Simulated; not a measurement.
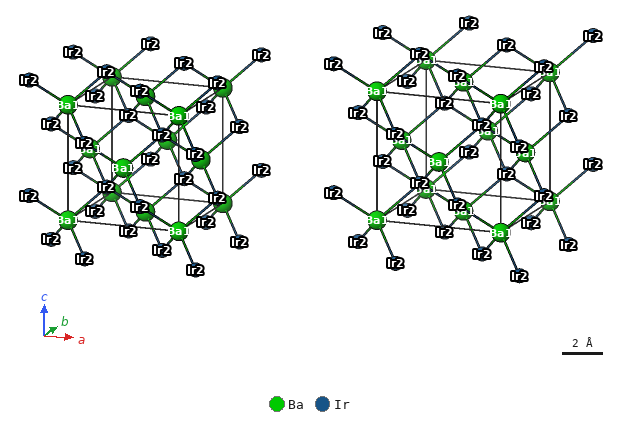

Two geometries of a crystal of BaIr (built on the zinc blende_216 type) (coarse preliminary run), drawn at one scale. One is the start of a relaxation, the other its converged end. The picture is a ball-and-stick view of the conventional cell (4 times the calculation's cell), seen slightly off an axis. Lengths and directions refer to the drawn axes.

The calculation used DFT PBE, scalar-relativistic, plane waves, PAW. Settings: plane-wave cutoff 420 eV; k-point mesh 6 × 6 × 6; occupations gaussian; smearing width 0.1 eV; no spin polarisation; cell and atoms relaxed; force threshold 0.04 eV/Å; at most 70 steps.

> Which one is relaxed?

The right one is the relaxed one. Case: zinc blende type (F-43m, No. 216). Over 4 accepted moves (6 points after the start) the energy falls by 249 meV per atom. All forces vanish by symmetry, so only the cell relaxes. Pressure: 10.71 GPa at the start and 0.22 GPa at the end. The SCF was repeated twice at an unchanged geometry on a basis and grid sized afresh for the cell, which shifted the energy by 6.9 meV per atom at most. The atoms keep their places relative to the cell (all moves are under 0.005 Å). Cell: a = b = c 6.111 → 6.825 Å (+11.7 %). Volume +39.3 %. Near-neighbour distances that change, for instance: Ba1–Ir2 2.646 → 2.955 Å. The space group stays F-43m (No. 216).

Cost: the PBE cell relaxation behind this (2 atoms in its input) took 16 s (wall time) on one thread of Arm Neoverse V2, with a peak memory of 0.35 GiB. The command was `dft run input.yaml --threads 1 --pin off --max-ram 2560MiB --backend cpu --events-out ev --progress --plain --runs-dir out`. The host was shared with other jobs. The program was a development build.
